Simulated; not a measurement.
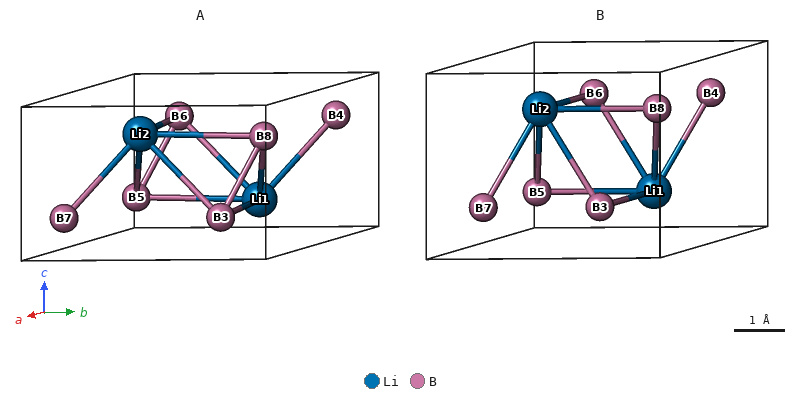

Two geometries of a crystal of LiB$_{3}$ (built on the Ni3Sn (D0_19)_194 type) (coarse preliminary run), drawn at one scale. One is the start of a relaxation, the other its converged end. A ball-and-stick model of the cell of the calculation, seen from a free direction.

Level of theory: DFT PBE, scalar-relativistic, plane waves, PAW. (plane-wave cutoff 420 eV; k-point mesh 6 × 6 × 4; occupations gaussian; smearing width 0.1 eV; no spin polarisation; cell and atoms relaxed; force threshold 0.04 eV/Å; at most 70 steps)

Q: Which geometry has the lower energy?

A: Structure A is the relaxed one. Case: Ni3Sn (D0_19) type (P6_3/mmc, No. 194). The largest moves relative to the cell, 0.40 Å, are those of B3, B4, B5, B6, B7 and B8. B4 goes along [−1 1 0]. Li stays in place. The drawn cell changes as follows: a = b 4.740 → 4.964 Å (+4.7 %), c 3.805 → 3.155 Å (−17.1 %); the volume changes by −9.1 %. Among the contacts that change: B3–B5 2.375 → 1.788 Å, B3–B4 2.345 → 1.885 Å, Li1–B3 2.370 → 2.514 Å, Li1–B4 2.342 → 2.419 Å. Among the angles between lasting bonds that change: Li2–B7–Li2 108.7° → 81.4°, Li1–B7–Li1 179.9° → 161.7°, Li1–B7–Li2 90.0° → 83.1°. The space group stays P6_3/mmc (No. 194). Over 10 accepted moves (12 points after the start) the energy falls by 635 meV per atom. Largest force component: 0.69 eV/Å at the start, 0.0046 eV/Å at the end. Pressure: −31.04 GPa at the start and −0.02 GPa at the end. At 2 points the geometry stayed and the basis and grid were re-selected for the new cell (energy shift of 0.4 meV per atom at most each time). The run took 41 s on 1 thread of Intel(R) Xeon(R) Platinum 8259CL CPU @ 2.50GHz (Skylake/Cascade Lake), on a shared host, peak memory 0.4 GiB.

Limits of the set-up: the k-point mesh is coarse for a cell with partly filled bands.
